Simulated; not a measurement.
C2H5BF2

```xyz
10

C    -0.2387   -1.2843   -0.7829
C    -1.4453   -1.8699   -0.0616
B    -1.1459   -3.0402    0.9278
F     0.0748   -3.5066    1.1319
F    -2.1128   -3.6264    1.6154
H     0.2804   -2.0468   -1.3835
H    -0.5257   -0.4675   -1.4619
H     0.4982   -0.8801   -0.0722
H    -1.9863   -1.0946    0.5121
H    -2.2007   -2.2417   -0.7785
```

Geometry: PBE0-D4/def2-SVP.

Theory: isolated molecule in a Gaussian basis; Kohn-Sham density functional theory, functional PBE0.

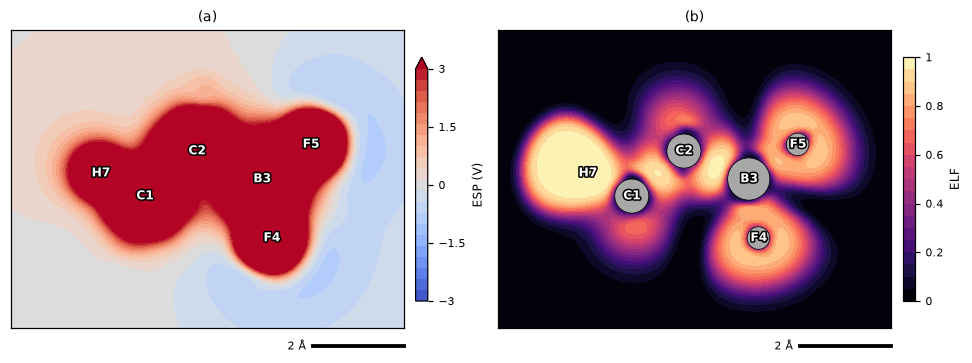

Figure 1. (a) electrostatic potential; (b) ELF on the plane of atoms F4, B3 and F5. Grey discs cover the atomic cores in the ELF map.

Describe what can be read from this map.

Answer.
- The section cuts through C, B, F and H sites.
- B–F (1.32 Å): the ELF peaks at about 0.85 between the atoms (a shared but strongly polarised pair).
- C–C (1.52 Å): the ELF peaks at about 0.95 between the atoms (a covalent bond).
- C–B (1.56 Å): the ELF peaks at about 1 between the atoms: a shared electron pair.
- C–H (1.10 Å): the ELF climbs to about 1 towards the hydrogen, as it does in any bond to H (a covalent bond by its length).
- The ELF also peaks beside F4 and F5, away from the bonds: lone-pair regions.
- In this plane, outside the dense part of the molecule, the potential is most negative (−0.8 V) near F5.

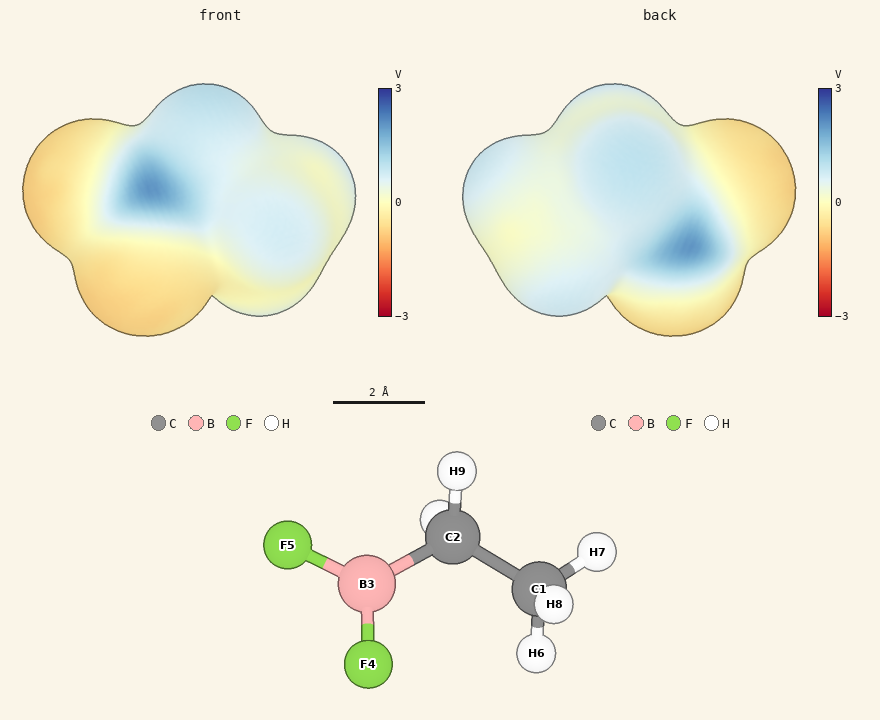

Figure 2. The electrostatic potential painted on the density surface at 0.002 e/bohr³, seen from the front and from behind; the colour scale runs from red (negative) to blue (positive). The bare structure is drawn below in the same view.

Describe the electrostatic potential map.

Answer. The most negative region (about −0.8 V, or −18 kcal/mol for a unit charge) lies over F4 and F5, the most positive (about +2.0 V, or +46 kcal/mol for a unit charge) over B3.

How polar is the molecule by this calculation?

Answer. Its dipole moment is 1.69 D.

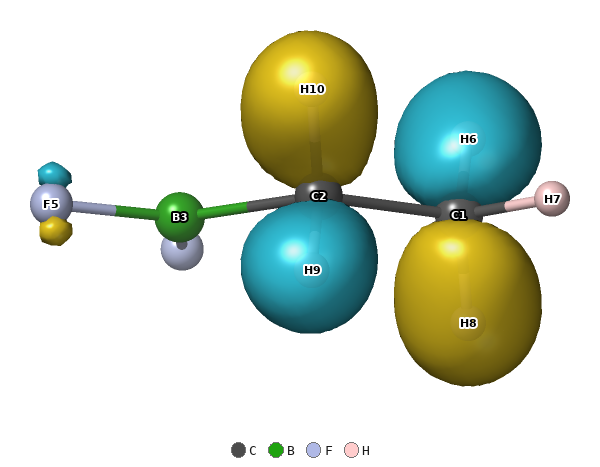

Figure 3. The HOMO−1 at ±0.2 Å⁻³ᐟ² (yellow and cyan are the two phases), seen from one side.

Where does this orbital lie, and at what energy?

Answer. It lies mainly on C1 (about 25 %), C2 (about 20 %), H8 (about 15 %), H6 (about 15 %), H10 (about 10 %) and H9 (about 10 %). Its energy is −9.99 eV.

The run behind this (10 atoms in its input) needed 7.5 s (wall time) on 2 threads of AMD EPYC 7R43 (Zen 3). Command: `dft run input.yaml --threads 2 --pin off --max-ram 5220MiB --events-out events.jsonl --progress --plain --runs-dir runs`. The host was shared, so the time is rough. The program was a development build.
